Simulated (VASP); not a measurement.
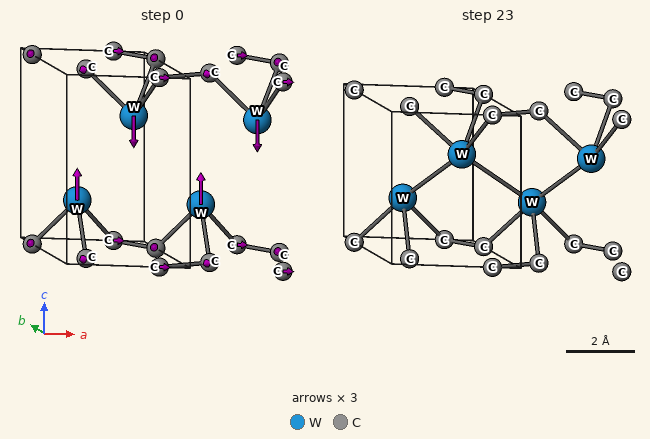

The structure of solid W2C3 (a generated structure, set up in P321) before (left) and after (right) a relaxation, at one scale. The purple arrows give the displacements (the part carried along by the change of the cell is left out), 3 times their true length.

A ball-and-stick model of the cell of the calculation, repeated 2 × 1 × 1 with one cell outlined, seen slightly off an axis.

The run lets cell and atoms move.

Theory: VASP 6.6.1, Kohn-Sham DFT of a periodic cell, PBE, VASP PAW PBE potentials, recommended.

The input:
```
SYSTEM = W2C3
PREC = Normal
ENCUT = 520
EDIFF = 1E-4
ISMEAR = 0
SIGMA = 0.15
LREAL = .FALSE.
LASPH = .TRUE.
NELM = 60
ALGO = Fast
ISIF = 3
LWAVE = .FALSE.
LCHARG = .FALSE.
GGA = PE
IBRION = 2
NSW = 24
EDIFFG = -0.08
```

Command:
```bash
cat potpaw_PBE.64/W_sv/POTCAR potpaw_PBE.64/C/POTCAR > POTCAR
mpirun -np 1 vasp_std > vasp.out
```

Q: Describe what moved and what it gained.

A: The relaxation stopped without meeting its thresholds, so the last structure isn't shown to be converged. Over 23 geometry steps the energy falls by 322 meV per atom. The largest force component goes from 3.4 to 0.45 eV/Å. The pressure goes from 2.19 to 2.30 GPa. The largest moves relative to the cell, 0.33 Å, are those of W atoms. Largest moves by element: W 0.33 Å, C 0.11 Å. Cell: a = b 3.678 → 3.848 Å (+4.6 %), c 5.728 → 4.606 Å (−19.6 %). Volume −12.0 %. Among the contacts that change: W–W 3.566 → 2.763 Å, C–W 2.006 → 2.142 Å, C–C 1.593 → 1.469 Å. New bonds form, among them: W–W (3.57 → 2.76 Å). Among the angles between lasting bonds that change: W–C–W 125.4° → 119.7°, C–W–C 74.7° → 77.4°, W–C–C 131.4° → 134.0°. The space group stays P321 (No. 150). The volume changes by over a tenth within one run on a fixed set of plane waves, so the end point should be relaxed again from the new cell.

Run time: the PBE cell relaxation behind this (5 atoms in its input) lasted 80 s of wall time on one MPI rank of Intel Xeon 6975P-C (Granite Rapids). The host was shared, so the time is rough.
